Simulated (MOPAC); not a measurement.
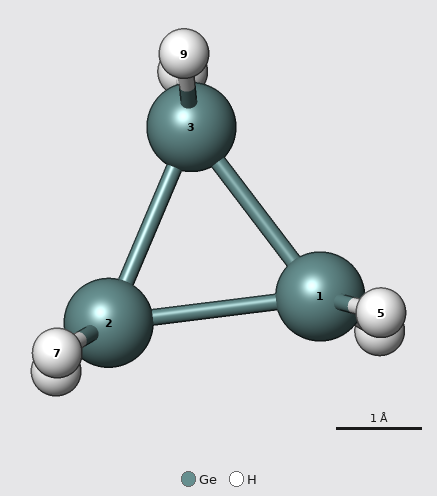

Figure 1. The structure as given in the input (ball-and-stick view, seen on its broad side; atoms are numbered from 1 in the order of the input). Sticks mark near contacts.

# Frequency calculation of Ge3H6 (part 1 of 2)

System: Ge3H6, SMILES [GeH2]1[GeH2][GeH2]1.
Method: PM6-DH2X, closed shell, dispersion DH2X (MOPAC 23.2.5).

The geometry was optimised with PM6-DH2X.

Input (run.mop):
```
thermo(298,398,100) force pm6-dh2x threads=1 aux(precision=6)

[GeH2]1[GeH2][GeH2]1
Ge    -1.014864 +1     0.336271 +1    -0.973245 +1
Ge     1.328433 +1     0.577544 +1    -0.098818 +1
Ge    -0.308632 +1    -0.912849 +1     1.089411 +1
H     -1.175210 +1    -0.487044 +1    -2.227410 +1
H     -1.931250 +1     1.515143 +1    -0.756207 +1
H      2.408603 +1    -0.118036 +1    -0.890043 +1
H      1.653783 +1     1.884341 +1     0.581705 +1
H     -0.094817 +1    -2.397684 +1     0.927815 +1
H     -0.851115 +1    -0.394752 +1     2.398583 +1
```

Run on 1 thread of Arm Neoverse V2, 24 GiB of memory available, shared host.

Command:
```bash
mopac run.mop
```

The program's output:
```
MOPAC v23.2.5
PM6-DH2X CALCULATION RESULTS

 *  PM6-DH2X   - CORRECT DISPERSION, HALOGEN AND HYDROGEN BOND TERMS USING PM6-DH2X
 *  FORCE      - FORCE CALCULATION SPECIFIED
 *  THREADS=1  - MULTI-THREADING NOT USED
 *  AUX        - OUTPUT AUXILIARY INFORMATION
 *  THERMO     - THERMODYNAMIC QUANTITIES TO BE CALCULATED
thermo(298,398,100) force pm6-dh2x threads=1 aux(precision=6)

 [GeH2]1[GeH2][GeH2]1
   ATOM   CHEMICAL          X               Y               Z
  NUMBER   SYMBOL      (ANGSTROMS)     (ANGSTROMS)     (ANGSTROMS)

     1      Ge         -1.01486400  *   0.33627100  *  -0.97324500  *
     2      Ge          1.32843300  *   0.57754400  *  -0.09881800  *
     3      Ge         -0.30863200  *  -0.91284900  *   1.08941100  *
     4       H         -1.17521000  *  -0.48704400  *  -2.22741000  *
     5       H         -1.93125000  *   1.51514300  *  -0.75620700  *
     6       H          2.40860300  *  -0.11803600  *  -0.89004300  *
     7       H          1.65378300  *   1.88434100  *   0.58170500  *
     8       H         -0.09481700  *  -2.39768400  *   0.92781500  *
     9       H         -0.85111500  *  -0.39475200  *   2.39858300  *

          CARTESIAN COORDINATES

    NO.       ATOM           X           Y           Z

     1        Ge         -1.0149      0.3363     -0.9732
     2        Ge          1.3284      0.5775     -0.0988
     3        Ge         -0.3086     -0.9128      1.0894
     4         H         -1.1752     -0.4870     -2.2274
     5         H         -1.9312      1.5151     -0.7562
     6         H          2.4086     -0.1180     -0.8900
     7         H          1.6538      1.8843      0.5817
     8         H         -0.0948     -2.3977      0.9278
     9         H         -0.8511     -0.3948      2.3986

           Empirical Formula: H6 Ge3  =     9 atoms

      MOLECULAR POINT GROUP   :   D3h

      RHF CALCULATION, NO. OF DOUBLY OCCUPIED LEVELS = 9

          *********************************************
          *                                           *
          *                 WARNING                   *
          *                                           *
          *********************************************

          Dispersion parameters missing for Germanium

          *********************************************
          *                                           *
          *              END OF WARNING               *
          *                                           *
          *********************************************

          HEAT OF FORMATION =      63.259972 KCALS/MOLE

          CARTESIAN COORDINATE DERIVATIVES

   NUMBER  ATOM         X            Y            Z

     1      Ge     -0.017120    -0.004386     0.002854
     2      Ge     -0.003813     0.012885     0.020546
     3      Ge      0.007954     0.005337     0.008255
     4       H      0.007106     0.004017    -0.018729
     5       H     -0.015823    -0.001492     0.001363
     6       H      0.005576    -0.002367     0.003048
     7       H      0.014514     0.002791    -0.009052
     8       H      0.010772    -0.007586     0.006748
     9       H     -0.009167    -0.009201    -0.015033

 DIPOLE           X         Y         Z       TOTAL
 POINT-CHG.     0.000     0.000    -0.000     0.000
 HYBRID        -0.000    -0.000     0.000     0.000
 SUM            0.000     0.000     0.000     0.000

          GRADIENT NORM =   0.05211

          MOLECULAR WEIGHT =  223.82

          ROTATIONAL CONSTANTS IN CM(-1)

          A =    0.06631168   B =    0.06630226   C =    0.03453898

           PRINCIPAL MOMENTS OF INERTIA IN UNITS OF 10**(-40)*GRAM-CM**2

          A =      422.1391   B =      422.1991   C =      810.4684

          ORIENTATION OF MOLECULE IN FORCE CALCULATION

    NO.       ATOM         X         Y         Z

     1         Ge      -1.2564   -0.7253   -0.0000
     2         Ge       1.2563   -0.7253   -0.0000
     3         Ge       0.0001    1.4507   -0.0000
     4          H      -1.9214   -1.1096    1.2987
     5          H      -1.9223   -1.1093   -1.2984
     6          H       1.9215   -1.1096    1.2987
     7          H       1.9220   -1.1092   -1.2985
     8          H       0.0007    2.2189    1.2986
     9          H      -0.0005    2.2185   -1.2989

    FIRST DERIVATIVES WILL BE USED IN THE CALCULATION OF SECOND DERIVATIVES

          ESTIMATED TIME TO COMPLETE CALCULATION =        0.42 SECONDS

    FOR POINT-GROUP D3h  THERE ARE  12 UNIQUE SYMMETRY FUNCTIONS.

 STEP:   1 TIME =     0.01 SECS, INTEGRAL =      0.01 TIME LEFT: 172799.98
 STEP:   2 TIME =     0.00 SECS, INTEGRAL =      0.01 TIME LEFT: 172799.98
 STEP:   3 TIME =     0.00 SECS, INTEGRAL =      0.01 TIME LEFT: 172799.98
 STEP:   4                       INTEGRAL =      0.01 TIME LEFT: 172799.98
 STEP:   5                       INTEGRAL =      0.01 TIME LEFT: 172799.98
 STEP:   6                       INTEGRAL =      0.01 TIME LEFT: 172799.98
 STEP:   7                       INTEGRAL =      0.01 TIME LEFT: 172799.98
 STEP:   8                       INTEGRAL =      0.01 TIME LEFT: 172799.98
 STEP:   9                       INTEGRAL =      0.01 TIME LEFT: 172799.98
 STEP:  10 TIME =     0.00 SECS, INTEGRAL =      0.01 TIME LEFT: 172799.98
 STEP:  11 TIME =     0.01 SECS, INTEGRAL =      0.02 TIME LEFT: 172799.98
 STEP:  12 TIME =     0.00 SECS, INTEGRAL =      0.02 TIME LEFT: 172799.98
 STEP:  13                       INTEGRAL =      0.02 TIME LEFT: 172799.98
 STEP:  14                       INTEGRAL =      0.02 TIME LEFT: 172799.98
 STEP:  15                       INTEGRAL =      0.02 TIME LEFT: 172799.98
 STEP:  16                       INTEGRAL =      0.02 TIME LEFT: 172799.98
 STEP:  17                       INTEGRAL =      0.02 TIME LEFT: 172799.98
 STEP:  18                       INTEGRAL =      0.02 TIME LEFT: 172799.98
 STEP:  19                       INTEGRAL =      0.02 TIME LEFT: 172799.98
 STEP:  20                       INTEGRAL =      0.02 TIME LEFT: 172799.98
 STEP:  21                       INTEGRAL =      0.02 TIME LEFT: 172799.98
 STEP:  22                       INTEGRAL =      0.02 TIME LEFT: 172799.98
 STEP:  23                       INTEGRAL =      0.02 TIME LEFT: 172799.98
 STEP:  24                       INTEGRAL =      0.02 TIME LEFT: 172799.98
 STEP:  25                       INTEGRAL =      0.02 TIME LEFT: 172799.98
 STEP:  26                       INTEGRAL =      0.02 TIME LEFT: 172799.98
 STEP:  27                       INTEGRAL =      0.02 TIME LEFT: 172799.98

(To convert to Hartree/Bohr^2, multiply by (10^(-21) x N x a0^2)/(4.184 x 627.51) =  0.0642)

           FORCE MATRIX IN MILLIDYNES/ANGSTROM

                 Ge  1      Ge  2      Ge  3       H  4       H  5       H  6
 ------------------------------------------------------------------------------
    Ge    1   6.054061
    Ge    2   1.280773   6.054061
    Ge    3   1.280886   1.280773   6.054061
     H    4   2.912504   0.120224   0.120214   3.201459
     H    5   2.912366   0.120039   0.119883   0.222627   3.201459
     H    6   0.119975   2.912752   0.119918   0.004611   0.033082   3.201459
     H    7   0.119883   2.912366   0.120039   0.033082   0.004611   0.222627
     H    8   0.119918   0.119975   2.912752   0.004684   0.033048   0.004611
     H    9   0.120039   0.119883   2.912366   0.033048   0.004684   0.033082

                  H  7       H  8       H  9
 ------------------------------------------
     H    7   3.201459
     H    8   0.033082   3.201459
     H    9   0.004611   0.222627   3.201459

          HEAT OF FORMATION =      63.259972 KCALS/MOLE

          ZERO POINT ENERGY      30.330 KCAL/MOL

           NORMAL COORDINATE ANALYSIS (Total motion = 1 Angstrom)

   Root No.       1         2         3         4         5         6         7         8

                 1 E'      1 E'      1 A1'     1 E"      1 E"      1 A2"     1 A2'     2 E"

                 203.8     203.8     336.4     377.0     377.0     382.9     464.8     471.5

           1   -0.0830    0.1431   -0.1363   -0.0000    0.0000    0.0000    0.0035   -0.0000
           2   -0.1459   -0.0838   -0.0787    0.0000   -0.0000   -0.0000   -0.0060    0.0000
           3    0.0000    0.0000    0.0000   -0.0021    0.0004   -0.0024    0.0000    0.0055
           4   -0.0830   -0.1431    0.1363   -0.0000   -0.0000    0.0000    0.0035   -0.0000
           5    0.1459   -0.0838   -0.0787   -0.0000    0.0000    0.0000    0.0060   -0.0000
           6   -0.0000    0.0000   -0.0000    0.0014    0.0016   -0.0024   -0.0000   -0.0112
           7    0.1696    0.0000    0.0000    0.0000    0.0000   -0.0000   -0.0069    0.0000
           8   -0.0000    0.1640    0.1574    0.0000   -0.0000   -0.0000   -0.0000    0.0000
           9    0.0000   -0.0000   -0.0000    0.0007   -0.0020   -0.0024    0.0000    0.0057
          10   -0.0823    0.0655   -0.0724    0.0961   -0.1071    0.1224   -0.0816   -0.1302
          11   -0.0668    0.0050   -0.0418    0.0898    0.1423    0.0707    0.1413    0.0779
          12    0.0146   -0.0083    0.0274    0.0781   -0.0131    0.0861   -0.0000   -0.0420
          13   -0.0823    0.0655   -0.0724   -0.0961    0.1071   -0.1224   -0.0816    0.1302
          14   -0.0668    0.0050   -0.0418   -0.0898   -0.1423   -0.0707    0.1413   -0.0779
          15   -0.0146    0.0083   -0.0274    0.0781   -0.0131    0.0861   -0.0000   -0.0420
          16   -0.0822   -0.0655    0.0724    0.0026    0.1439   -0.1224   -0.0816   -0.1297
          17    0.0668    0.0050   -0.0418   -0.1611    0.0487    0.0707   -0.1413    0.0770
          18   -0.0146   -0.0083    0.0274   -0.0504   -0.0610    0.0861   -0.0000    0.0858
          19   -0.0822   -0.0655    0.0724   -0.0026   -0.1439    0.1224   -0.0816    0.1297
          20    0.0668    0.0050   -0.0418    0.1611   -0.0487   -0.0707   -0.1413   -0.0770
          21    0.0146    0.0083   -0.0274   -0.0504   -0.0610    0.0861   -0.0000    0.0858
          22    0.0334    0.0000    0.0000   -0.1679   -0.0626    0.0000    0.1632   -0.1307
          23   -0.0000    0.1185    0.0836    0.0454   -0.1218   -0.1413    0.0000    0.0770
          24   -0.0000    0.0165    0.0274   -0.0277    0.0742    0.0861    0.0000   -0.0438
          25    0.0334    0.0000    0.0000    0.1679    0.0626   -0.0000    0.1632    0.1307
          26   -0.0000    0.1185    0.0836   -0.0454    0.1218    0.1413    0.0000   -0.0770
          27    0.0000   -0.0165   -0.0274   -0.0277    0.0742    0.0861    0.0000   -0.0438

   Root No.       9        10        11        12        13        14        15        16

                 2 E"      1 A1"     2 E'      2 E'      3 E'      3 E'      2 A1'     2 A2"

                 471.5     504.3     556.0     556.0     765.3     765.3     787.2    2295.6

           1    0.0000   -0.0000    0.0015   -0.0035   -0.0039   -0.0012    0.0015   -0.0000
           2   -0.0000    0.0000   -0.0039   -0.0010   -0.0021   -0.0011    0.0009    0.0000
           3    0.0098   -0.0000   -0.0000    0.0000    0.0000   -0.0000   -0.0000   -0.0039
           4    0.0000   -0.0000    0.0008   -0.0037   -0.0033    0.0024   -0.0015   -0.0000
           5    0.0000   -0.0000   -0.0037   -0.0016    0.0016   -0.0017    0.0009   -0.0000
           6   -0.0001    0.0000   -0.0000   -0.0000   -0.0000    0.0000    0.0000   -0.0039
           7   -0.0000    0.0000    0.0013   -0.0041   -0.0004    0.0001    0.0000    0.0000
           8   -0.0000   -0.0000   -0.0033   -0.0011   -0.0008   -0.0045   -0.0017   -0.0000
           9   -0.0096   -0.0000    0.0000    0.0000    0.0000    0.0000   -0.0000   -0.0039
          10   -0.0769   -0.0833   -0.1163    0.0514    0.1754    0.0816   -0.1255   -0.0757
          11   -0.1306    0.1443    0.2134   -0.0300    0.1162    0.0081   -0.0725   -0.0437
          12   -0.0750   -0.0000    0.0033    0.0161    0.1164    0.0414   -0.0805    0.1396
          13    0.0769    0.0833   -0.1163    0.0514    0.1754    0.0816   -0.1255    0.0757
          14    0.1306   -0.1443    0.2134   -0.0300    0.1162    0.0081   -0.0725    0.0437
          15   -0.0750    0.0000   -0.0033   -0.0161   -0.1163   -0.0414    0.0805    0.1396
          16   -0.0778   -0.0833    0.0635    0.1122    0.1371   -0.1334    0.1255    0.0757
          17   -0.1311   -0.1443    0.1541    0.1541   -0.1067    0.0451   -0.0725   -0.0437
          18    0.0011    0.0000    0.0120   -0.0110   -0.0954    0.0765   -0.0805    0.1396
          19    0.0778    0.0833    0.0635    0.1122    0.1371   -0.1334    0.1255   -0.0757
          20    0.1311    0.1443    0.1541    0.1541   -0.1067    0.0451   -0.0725    0.0437
          21    0.0011    0.0000   -0.0120    0.0110    0.0954   -0.0765    0.0806    0.1396
          22   -0.0778    0.1667   -0.0778    0.2412   -0.0368    0.0061   -0.0000   -0.0000
          23   -0.1301    0.0000    0.0280    0.0095    0.0379    0.2128    0.1449    0.0874
          24    0.0740    0.0000   -0.0153   -0.0052   -0.0210   -0.1179   -0.0806    0.1396
          25    0.0778   -0.1667   -0.0778    0.2412   -0.0368    0.0061   -0.0000   -0.0000
          26    0.1301   -0.0000    0.0280    0.0095    0.0379    0.2128    0.1449   -0.0874
          27    0.0740   -0.0000    0.0153    0.0052    0.0210    0.1179    0.0805    0.1396

   Root No.      17        18        19        20        21

                 3 E"      3 E"      4 E'      4 E'      3 A1'

                2296.9    2296.9    2365.8    2365.8    2372.5

           1    0.0000   -0.0000   -0.0010   -0.0027    0.0016
           2   -0.0000    0.0000   -0.0004   -0.0016    0.0009
           3   -0.0056    0.0011   -0.0000    0.0000    0.0000
           4    0.0000   -0.0000   -0.0027   -0.0006   -0.0016
           5    0.0000   -0.0000    0.0016    0.0002    0.0009
           6    0.0037    0.0045    0.0000    0.0000   -0.0000
           7   -0.0000    0.0000   -0.0001   -0.0001    0.0000
           8    0.0000   -0.0000    0.0021   -0.0025   -0.0019
           9    0.0019   -0.0056    0.0000   -0.0000    0.0000
          10   -0.1147    0.0220    0.0335    0.1028   -0.0692
          11   -0.0659    0.0142    0.0211    0.0587   -0.0399
          12    0.2089   -0.0413   -0.0729   -0.2184    0.1452
          13    0.1147   -0.0220    0.0335    0.1028   -0.0692
          14    0.0659   -0.0142    0.0211    0.0587   -0.0399
          15    0.2089   -0.0413    0.0729    0.2184   -0.1452
          16   -0.0766   -0.0914    0.1026    0.0196    0.0692
          17    0.0431    0.0538   -0.0589   -0.0132   -0.0399
          18   -0.1388   -0.1675    0.2184    0.0435    0.1452
          19    0.0766    0.0914    0.1026    0.0196    0.0692
          20   -0.0431   -0.0538   -0.0589   -0.0132   -0.0399
          21   -0.1388   -0.1675   -0.2184   -0.0435   -0.1452
          22   -0.0012   -0.0005   -0.0012   -0.0011   -0.0000
          23   -0.0444    0.1323   -0.0788    0.0948    0.0799
          24   -0.0700    0.2089   -0.1455    0.1749    0.1452
          25    0.0012    0.0005   -0.0012   -0.0011   -0.0000
          26    0.0444   -0.1323   -0.0788    0.0948    0.0799
          27   -0.0700    0.2089    0.1455   -0.1749   -0.1452

           MASS-WEIGHTED COORDINATE ANALYSIS (NORMAL COORDINATES)

   Root No.       1         2         3         4         5         6         7         8

                 1 E'      1 E'      1 A1'     1 E"      1 E"      1 A2"     1 A2'     2 E"

                 203.8     203.8     336.4     377.0     377.0     382.9     464.8     471.5
```

The MOPAC run behind this (9 atoms in its input) took 0.08 s (wall time) on one thread of Arm Neoverse V2. The machine was shared with other jobs.
